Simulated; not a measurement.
# Minibands of GeI2/CdI2 superlattices, part 2 of 5

How do the layer thicknesses change the gap of GeI2/CdI2? The crystals are GeI2 1T layers and CdI2 1T layers, on a common net of side 4.28 Å (+0.7 % and +0.0 % against typed lattice constants near PBE's). Layer spacings come from each crystal relaxed along the normal on that net, and the joins take the mean spacing. The stacks are then relaxed. The first steps treat the bulk crystals alone.

PBE+D3(BJ) DFT, plane waves, PAW files (the session's first sound run).

So far, gap on the k-mesh (eV): step 3 (the bulk crystal and its band edges, strain 0.0071, crystal …) 1.91.

**4. Relaxing along the normal, strain 0, crystal CdI2 1T layers**

This step: PBE+D3(BJ) DFT, plane waves, PAW files.

System of this step: CdI2. Symmetry: P-3m1, No. 164, trigonal system. Conventional cell: a = 4.280 Å, b = 4.280 Å, c = 6.860 Å, α = 90.00°, β = 90.00°, γ = 120.00°. Nearest to I lie 3 Cd at 3.01 Å. Nearest to Cd lie 6 I at 3.01 Å. Farther neighbours and most contacts between anions are not listed.

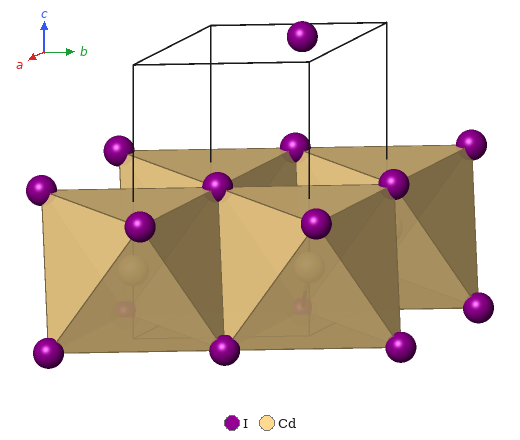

The cell of this step (iodine purple, cadmium orange). Bonds to atoms that aren't drawn are left out. Some periodic images of atoms are drawn too.

The crystal is held to the common net and relaxed along the normal.

input.yaml reads:

```yaml
crystal:
  lattice:
    - [4.28, 0.0, 0.0]
    - [-2.14, 3.7065887282, 0.0]
    - [0.0, 0.0, 6.86]
  atoms:
    - { symbol: I, position: [0.3333333333, 0.6666666667, 0.0] }
    - { symbol: Cd, position: [0.0, 0.0, 0.250728863] }
    - { symbol: I, position: [0.6666666667, 0.3333333333, 0.5014577259] }
kpoints:
  mp_grid: { grid: [6, 6, 4] }
scf:
  occupations: { method: fixed }
  max_iter: 120
hamiltonian:
  xc: pbe
  dispersion: d3bj
output: {}
relax:
  f_tol: 0.01
  max_steps: 40
  cell: { fix: [a, b, angles] }
```

Command:

```sh
dft run input.yaml --threads 4 --pin off --max-ram 10240MiB --backend cpu --events-out ev --progress --plain --runs-dir out
```

Numbers of over 12 decimals in the logs are rounded to 6 here.

Log:

```text
[...]
Crystal: 3 atoms, lattice volume = 108.828 Å³
Basis set: ecut = 420 eV, 2141 PW (Γ), exchange–correlation on 60×60×96 points (8 copies of the dense FFT grid, shifted against one another)
Bands: 33, of which v1, the nominal top of the filled ones, is band 27 counted from 1 (26 counted from 0)
Symmetry: 12 space group operations
[...]
k-points: 24 of 144
[...]
SCF iter   1: F=—  HF=-23282.985050 eV  |F-HF|=—  |Δ(HF+E_count)|=         —  Δρ=5.85e-4  dr2=3.90e-4  ethr=1.77e-3  ⟨swp⟩=5.2  Hψ=2787  notcnv=0  defer=86
[...]
SCF iter   7: F=-23282.985409 eV  HF=-23282.985409 eV  |F-HF|=4.75e-8  |Δ(HF+E_count)|=   8.25e-8  Δρ=4.86e-6  dr2=7.58e-8  ethr=1.85e-10  ⟨swp⟩=4.8  Hψ=2518  notcnv=0
SCF 1 converged in 7 iterations: F = -23282.985409 eV  dr2 = 7.58e-8
[...]
relax step   1: F+E_penalty+E_count = -23282.98540895 eV  Δ(F+E_penalty+E_count) = +0.000e0 eV  max|allowed force component| = 1.108e-2 eV/Å  Δτ_max = 0.0000 Å  P = -0.453 GPa  Ω = 108.828 Å³  fix = [a, b, alpha, beta, gamma]  reactions: a -0.539, b -0.539 GPa  (7 SCF iters, dr2 threshold 1.00e-7 eV, accepted)
Crystal: 3 atoms, lattice volume = 108.110 Å³
Basis set: ecut = 420 eV, 2093 PW (Γ), exchange–correlation on 60×60×96 points (8 copies of the dense FFT grid, shifted against one another)
[...]
SCF iter   5: F=-23282.986354 eV  HF=-23282.986354 eV  |F-HF|=6.73e-8  |Δ(HF+E_count)|=   1.65e-7  Δρ=5.47e-6  dr2=4.80e-8  ethr=3.66e-10  ⟨swp⟩=4.6  Hψ=2468  notcnv=0
SCF 2 converged in 5 iterations: F = -23282.986354 eV  dr2 = 4.80e-8
relax step   2: F+E_penalty+E_count = -23282.98635429 eV  Δ(F+E_penalty+E_count) = -9.453e-4 eV  max|allowed force component| = 2.229e-3 eV/Å  Δτ_max = 0.0072 Å  P = -0.358 GPa  Ω = 108.110 Å³  energy of the carried Pulay correction = +1.213e-4 eV  fix = [a, b, alpha, beta, gamma]  reactions: a -0.473, b -0.473 GPa  (5 SCF iters, dr2 threshold 1.98e-7 eV, accepted)
Crystal: 3 atoms, lattice volume = 107.370 Å³
[...]
SCF iter   6: F=-23282.986706 eV  HF=-23282.986706 eV  |F-HF|=1.57e-8  |Δ(HF+E_count)|=   1.11e-7  Δρ=3.00e-6  dr2=1.09e-8  ethr=7.43e-11  ⟨swp⟩=5.0  Hψ=2521  notcnv=0
SCF 3 converged in 6 iterations: F = -23282.986706 eV  dr2 = 1.09e-8
relax step   3: F+E_penalty+E_count = -23282.98670609 eV  Δ(F+E_penalty+E_count) = -3.518e-4 eV  max|allowed force component| = 7.894e-3 eV/Å  Δτ_max = 0.0101 Å  P = -0.293 GPa  Ω = 107.370 Å³  energy of the carried Pulay correction = +2.470e-4 eV  fix = [a, b, alpha, beta, gamma]  reactions: a -0.433, b -0.433 GPa  (6 SCF iters, dr2 threshold 4.01e-8 eV, accepted)
[...]
SCF iter   6: F=-23282.986454 eV  HF=-23282.986454 eV  |F-HF|=0.00e0  |Δ(HF+E_count)|=  1.75e-10  Δρ=5.00e-8  dr2=2.83e-12  ethr=1.00e-12  ⟨swp⟩=6.7  Hψ=3382  notcnv=0
SCF 4 converged in 6 iterations: F = -23282.986454 eV  dr2 = 2.83e-12
relax step   4: F+E_penalty+E_count = -23282.98645445 eV  Δ(F+E_penalty+E_count) = +2.516e-4 eV  max|allowed force component| = 7.920e-3 eV/Å  Δτ_max = 0.0000 Å  P = -0.292 GPa  Ω = 107.370 Å³  fix = [a, b, alpha, beta, gamma]  reactions: a -0.432, b -0.432 GPa  stress off target by 1.10e-2 GPa on what of the cell is left free  SCF on the basis re-selected at this cell (its energy is not comparable with the rows above)  (6 SCF iters)
[...]
SCF converged after 6 iterations
Free energy (F): -23282.986454 eV
[...]
Internal energy: -23282.986454 eV  (E = F + TS)
E sigma→0 (E₀):  -23282.986454 eV
Fermi energy:    6.166282 eV
[...]
--- Forces (eV/Å), atoms counted from 1 ---
  atom   1  I      0.00000000     0.00000000     0.00792005
  atom   2  Cd     0.00000000     0.00000000     0.00000000
  atom   3  I      0.00000000     0.00000000    -0.00792005
  max |Σ_I F_I| component: 6.94e-18 eV/Å
--- Stress (GPa, compression-positive) ---
       -0.431993      -0.000000       0.000000
        0.000000      -0.431993       0.000000
        0.000000       0.000000      -0.010976
  P = ⅓ Tr σ = -0.2917 GPa (-2.917 kbar)
--- Relaxed structure (3 steps of the walk, 3 accepted, 1 SCFs on fresh bases) ---
[...]
cell:  # Å, volume = 107.3696 Å³
    - [4.280000, 0, 0]
    - [-2.140000, 3.706589, 0]
    - [0, 0, 6.768045]
  atoms:
    - { symbol: I, position: [0.333333, 0.666667, -0.00251946] }
    - { symbol: Cd, position: [0, 0, 0.250729] }
    - { symbol: I, position: [0.666667, 0.333333, 0.503977] }
```

The job ended after 3.3 s (4 threads of Arm Neoverse V2, shared host; peak memory 0.45 GiB).

Relaxation path:

```tsv
step	energy less that of the first step (eV)	largest force component (eV/Å)	pressure (GPa)	volume (Å³)
1	0.0000	0.0111	-0.45	108.83
2	-0.0009	0.0022	-0.36	108.11
3	-0.0013	0.0079	-0.29	107.37
4*	-0.0010	0.0079	-0.29	107.37
```

Relaxation steps marked * repeat the geometry before them on a plane-wave basis chosen anew for their cell, so energy and pressure can jump there.

The run keeps the 12 symmetry operations that it works with, so distortions that break them were not tested.

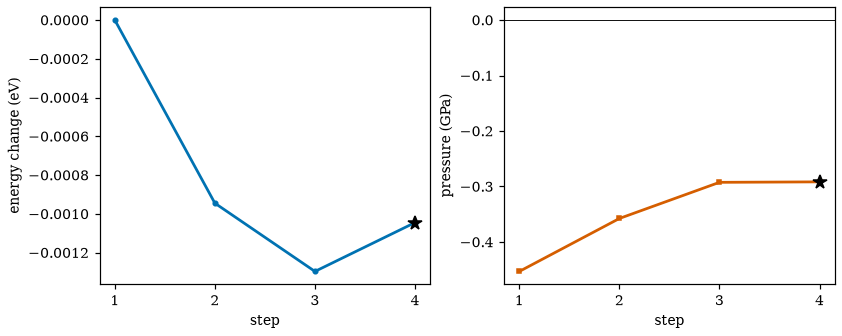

Energy and pressure along the relaxation. Stars mark steps on a basis chosen anew.

```tsv
conventional cell, symmetrised	before	after	change
a (Å)	4.280	4.280	+0.0 %
b (Å)	4.280	4.280	+0.0 %
c (Å)	6.860	6.768	-1.3 %
volume (Å³/atom)	36.28	35.79	-1.3 %
```

The atoms that moved most (Å, as changes of fractional coordinates times the final cell):

```tsv
atom	dx	dy	dz	length
I1	0.000	0.000	-0.017	0.017
I3	0.000	0.000	0.017	0.017
```

The relaxed structure:

```xyz
3
Lattice="4.2800 0.0000 0.0000 -2.1400 3.7066 0.0000 0.0000 0.0000 6.7680" Properties=species:S:1:pos:R:3 pbc="T T T"
I     0.0000    2.4711   -0.0171
Cd    0.0000    0.0000    1.6969
I     2.1400    1.2355    3.4109
```

Numbers from this step:

```yaml
free_energy: -23282.9865 eV
fermi_energy: 6.166 eV
pressure: -0.2917 GPa
```

The relaxation ends with a largest force component of 0.0079 eV/Å.

**5. Band edges, strain 0, crystal CdI2 1T layers**

This step: PBE DFT, plane waves, PAW files.

The band edges of the next crystal.

input.yaml reads:

```yaml
crystal:
  lattice:
    - [4.28, 0.0, 0.0]
    - [-2.14, 3.7065887282, 0.0]
    - [0.0, 0.0, 6.7680452207]
  atoms:
    - { symbol: I, position: [0.3333333333, 0.6666666667, -0.0025194604] }
    - { symbol: Cd, position: [0.0, 0.0, 0.250728863] }
    - { symbol: I, position: [0.6666666667, 0.3333333333, 0.5039771863] }
kpoints:
  mp_grid: { grid: [8, 8, 4] }
  band_path: { path: [VBM, CBM], npoints: 24 }
scf:
  occupations: { method: fixed }
  max_iter: 120
hamiltonian:
  xc: pbe
output:
  eigenvalues: true
checkpoint:
  write: CdI2.run
  compress: false
  write_wavefunctions: false
```

Log:

```text
[...]
Crystal: 3 atoms, lattice volume = 107.370 Å³
Basis set: ecut = 420 eV, 2093 PW (Γ)
Bands: 33, of which v1, the nominal top of the filled ones, is band 27 counted from 1 (26 counted from 0)
Symmetry: 12 space group operations
[...]
k-points: 35 of 256
[...]
SCF iter   1: F=—  HF=-23281.994009 eV  |F-HF|=—  |Δ(HF+E_count)|=         —  Δρ=5.92e-4  dr2=3.17e-4  ethr=1.77e-3  ⟨swp⟩=5.1  Hψ=4069  notcnv=0  defer=125
[...]
SCF iter   7: F=-23281.994427 eV  HF=-23281.994427 eV  |F-HF|=5.23e-8  |Δ(HF+E_count)|=   7.36e-8  Δρ=5.04e-6  dr2=7.77e-8  ethr=1.85e-10  ⟨swp⟩=11.4  Hψ=5332  notcnv=0
SCF 1 converged in 7 iterations: F = -23281.994427 eV  dr2 = 7.77e-8
[...]
SCF converged after 7 iterations
Free energy (F): -23281.994427 eV
[...]
Internal energy: -23281.994427 eV  (E = F + TS)
E sigma→0 (E₀):  -23281.994427 eV
Fermi energy:    6.179961 eV
[...]
--- Band table (eV; the first three rows and the last of 35) ---
  k-point 0: bands = [... 23 lower, 5.8692, 5.9785, 5.9785, 6.1408, 8.5789, 10.6177, 12.5008, 12.5008, ... 2 higher]
  k-point 1: bands = [... 23 lower, 5.7724, 5.7724, 6.0887, 6.0887, 9.2060, 10.6568, 12.3761, 12.3761, ... 2 higher]
  k-point 2: bands = [... 23 lower, 5.7198, 5.7198, 6.1549, 6.1549, 9.7424, 10.6664, 12.2637, 12.2637, ... 2 higher]
  k-point 34: bands = [... 23 lower, 3.7346, 4.1451, 5.9212, 5.9904, 9.5009, 11.6856, 11.8978, 13.2373, ... 2 higher]
```

Wall time 6.9 s (4 threads); peak memory 0.43 GiB.

Numbers from this step:

| Quantity | Value |
| --- | --- |
| free energy | -23281.9944 eV |
| Fermi energy | 6.180 eV |
| gap on the k-mesh | 2.377 eV |
| gap on path | 2.303 eV, by band count; negative where bands overlap |
| edge places on path | 0, 0.6515 1/A along the path |

The electronic bands at the labelled points (eV, zero at the Fermi level (highest filled level under fixed occupations); # counts the bands kept):

```tsv
point	#8	#9	#10	#11	#12	#13	#14	#15
VBM	-0.97	-0.31	-0.26	0.02	3.08	5.11	5.67	6.55
CBM	-1.31	-1.29	-0.54	-0.40	2.33	5.11	6.26	6.79
```

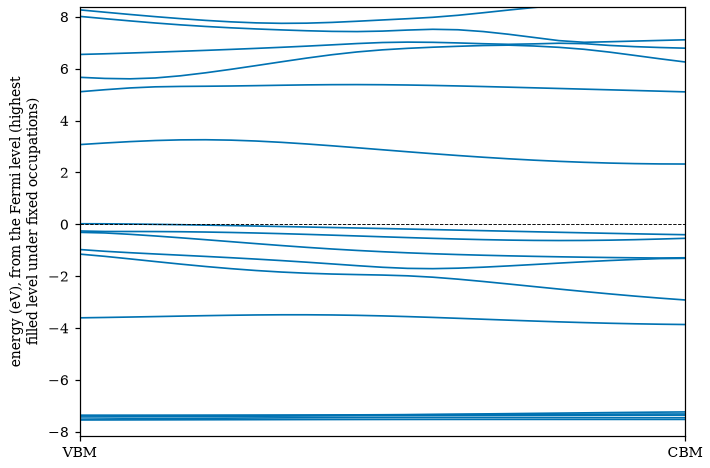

Electronic bands along the path.

The searched edges give 2.30 eV, under the 2.38 eV of the mesh, which misses an edge.

**6. Relaxation, stack GeI2 3 / CdI2 3, atomic layers of each crystal 3×3**

This step: PBE+D3(BJ) DFT, plane waves, PAW files.

System of this step: GeI2 (3) / CdI2 (3). The cell holds 6 atoms: 4 I, 1 Ge and 1 Cd. Cell: a = 4.280 Å, b = 4.280 Å, c = 13.531 Å, α = 90.0°, β = 90.0°, γ = 120.0°. Regions: 0: GeI2, 3 atoms (2 I and 1 Ge); 1: CdI2, 3 atoms (2 I and 1 Cd). The structure's axis is c.

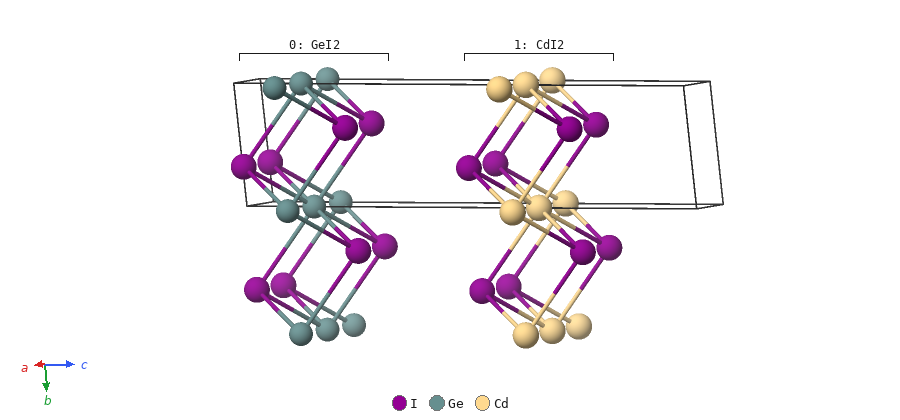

The cell of this step (iodine purple, germanium teal, cadmium orange). 2×2×1 cells are drawn. Some periodic images of atoms are drawn too.

The stack is relaxed at a fixed cell, since the spacings at the joins were only estimated. The total length stays as laid.

input.yaml reads:

```yaml
crystal:
  lattice:
    - [4.28, 0.0, 0.0]
    - [-2.14, 3.7065887282, 0.0]
    - [0.0, 0.0, 13.5313129775]
  atoms:
    - { symbol: I, position: [0.3333333333, 0.6666666667, 0.0] }
    - { symbol: Ge, position: [0.0, 0.0, 0.1274787346] }
    - { symbol: I, position: [0.6666666667, 0.3333333333, 0.2549574692] }
    - { symbol: I, position: [0.3333333333, 0.6666666667, 0.5008098661] }
    - { symbol: Cd, position: [0.0, 0.0, 0.6274787346] }
    - { symbol: I, position: [0.6666666667, 0.3333333333, 0.7541476031] }
kpoints:
  mp_grid: { grid: [8, 8, 2] }
scf:
  occupations: { method: fixed }
  max_iter: 120
hamiltonian:
  xc: pbe
  dispersion: d3bj
output:
  eigenvalues: false
  forces: true
relax:
  f_tol: 0.02
  max_steps: 40
```

Log:

```text
settings of this run that can trade accuracy for cost: output.eigenvalues: false. Do not mix this run's numbers with those of runs without the same settings; the input reference describes each key
[...]
Crystal: 6 atoms, lattice volume = 214.663 Å³
Basis set: ecut = 420 eV, 4191 PW (Γ), exchange–correlation on 60×60×192 points (8 copies of the dense FFT grid, shifted against one another)
Bands: 62, of which v1, the nominal top of the filled ones, is band 51 counted from 1 (50 counted from 0)
Symmetry: 12 space group operations
[...]
k-points: 20 of 128
[...]
SCF iter   1: F=—  HF=-42605.685203 eV  |F-HF|=—  |Δ(HF+E_count)|=         —  Δρ=7.14e-4  dr2=4.20e-3  ethr=1.77e-3  ⟨swp⟩=5.0  Hψ=3839  notcnv=0  defer=152
[...]
SCF iter   6: F=-42605.685385 eV  HF=-42605.685386 eV  |F-HF|=9.37e-7  |Δ(HF+E_count)|=   1.29e-6  Δρ=1.40e-5  dr2=7.08e-7  ethr=3.22e-9  ⟨swp⟩=3.0  Hψ=4007  notcnv=0
SCF 1 converged in 6 iterations: F = -42605.685385 eV  dr2 = 7.08e-7
[...]
relax step   1: F+E_penalty+E_count = -42605.68538464 eV  Δ(F+E_penalty+E_count) = +0.000e0 eV  max|allowed force component| = 6.512e-3 eV/Å  Δτ_max = 0.0000 Å  (6 SCF iters, dr2 threshold 1.00e-5 eV, accepted)
[...]
SCF iter   2: F=-42605.685385 eV  HF=-42605.685385 eV  |F-HF|=4.68e-8  |Δ(HF+E_count)|=   1.42e-5  Δρ=4.44e-6  dr2=7.96e-8  ethr=9.80e-11  ⟨swp⟩=3.1  Hψ=4486  notcnv=0
SCF 2 converged in 2 iterations: F = -42605.685385 eV  dr2 = 7.96e-8
relax step   2: F+E_penalty+E_count = -42605.68538532 eV  Δ(F+E_penalty+E_count) = -6.804e-7 eV  max|allowed force component| = 6.550e-3 eV/Å  Δτ_max = 0.0000 Å  (2 SCF iters, accepted)
SCF converged after 2 iterations
Free energy (F): -42605.685385 eV
[...]
Internal energy: -42605.685385 eV  (E = F + TS)
E sigma→0 (E₀):  -42605.685385 eV
Fermi energy:    6.059695 eV
[...]
--- Forces (eV/Å), atoms counted from 1 ---
  atom   1  I     -0.00000000     0.00000000     0.00654994
  atom   2  Ge    -0.00000000    -0.00000000     0.00000000
  atom   3  I     -0.00000000    -0.00000000    -0.00654994
  atom   4  I      0.00000000    -0.00000000     0.00182116
  atom   5  Cd     0.00000000    -0.00000000     0.00000000
  atom   6  I     -0.00000000     0.00000000    -0.00182116
  max |Σ_I F_I| component: 6.94e-18 eV/Å
--- Relaxed structure (2 steps of the walk, 2 accepted, 0 SCFs on fresh bases) ---
  F+E_penalty+E_count = -42605.68538532 eV   max|allowed force component| = 6.550e-3 eV/Å
  atoms:
    - { symbol: I, position: [0.333333, 0.666667, 0.0] }
    - { symbol: Ge, position: [0.0, 0.0, 0.1274787346] }
    - { symbol: I, position: [0.666667, 0.333333, 0.2549574692] }
    - { symbol: I, position: [0.333333, 0.666667, 0.5008098661] }
    - { symbol: Cd, position: [0.0, 0.0, 0.627479] }
    - { symbol: I, position: [0.666667, 0.333333, 0.7541476031] }
[...]
```

It took 3.2 s on 4 threads; peak memory 0.72 GiB; 12 s of CPU time.

Hardly anything moved in the relaxation; the energy changed by under 0.2 meV an atom.

This step gave:

```
free energy  : -42605.6854 eV
Fermi energy : 6.060 eV
```

The largest force component on a free atom ends at 0.0065 eV/Å.

(Continued in part 3 of 5.)

[Logs are printed without paths, hosts, clocks, repeated set-up lines and the standing remarks that a program may print on its own settings, such as how far it seeks lower states.]

[Hosts, paths, dates, database ids (printed as entryN), source tags and the programs' standing remarks are cut or masked in the printed files.]
